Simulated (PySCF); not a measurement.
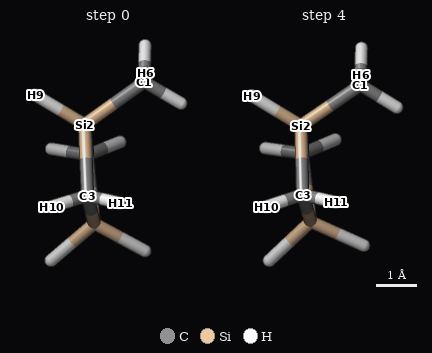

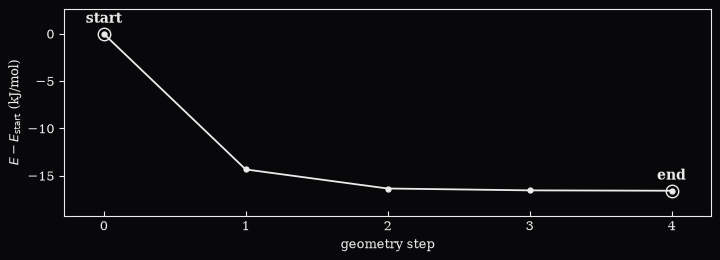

First and last geometry of a relaxation of C$_{3}$H$_{10}$Si$_{2}$, with the history of the run. A stick model, seen from a free direction.

The start comes from GFN2-xTB. Its atoms were then displaced at random by about 0.01 Å.

Level of theory: PySCF 2.14.0, density-fitted response routines, PBE0-D3(BJ)/def2-SVP geometry optimisation, gas phase. 

### Read the history and describe the run.

It converged. An H atom moves most after the best rigid fit: 0.16 Å. By element the largest moves are H 0.16 Å, C 0.09 Å, Si 0.06 Å. Among the contacts that change: C–H 1.049 → 1.101 Å, C–Si 1.913 → 1.876 Å, C–H 1.073 → 1.101 Å, C–Si 1.935 → 1.909 Å. Bond angles that change, for instance: C–Si–C 87.3° → 91.7°, Si–C–Si 91.9° → 87.9°, Si–C–Si 91.0° → 87.9°. Over 4 geometry steps the energy falls by 16.6 kJ/mol. Cost: 32 s on 1 thread of Arm Neoverse V1, with other jobs on the host.
